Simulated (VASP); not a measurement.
# Nb(100): electron bands

Nb(100) as a slab 10 Å thick, a = 3.300 Å in the plane. These bands were taken from an r²SCAN calculation by VASP (a plane-wave cutoff of 300 eV and 12 × 12 × 1 k-points). Dots are the computed points. Zero is the Fermi level.

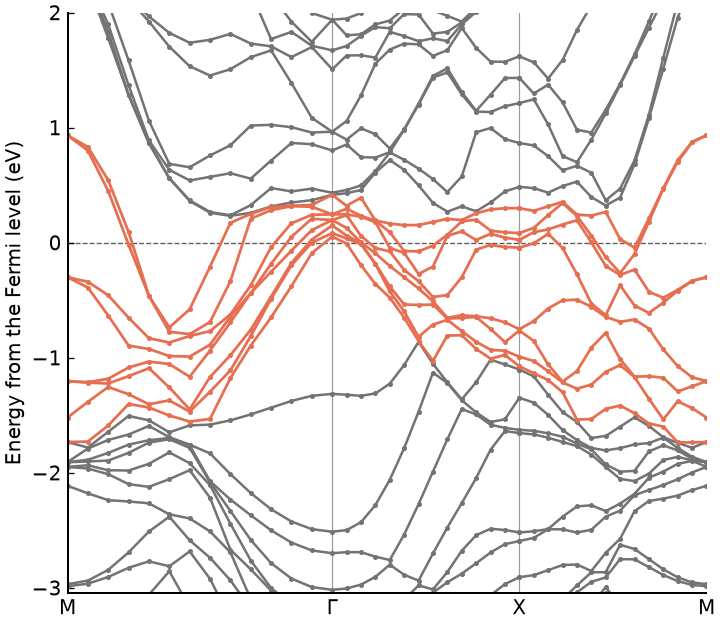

There is no gap: eight bands pass through the Fermi level on the path. The lowest of them runs from −1.74 eV between M and X (about 8 % of the way from M) to 0.05 eV at Γ. Another, higher up, runs from −1.54 eV between M and X (about 23 % of the way from M) to 0.08 eV at Γ.

Run time: 8 min on 2 MPI ranks of Intel Xeon 6975P-C (Granite Rapids), shared host (VASP, SCF, bands and DOS, r2SCAN, Nb, 7 atoms, k-mesh 12×12×1, cutoff 300 eV).
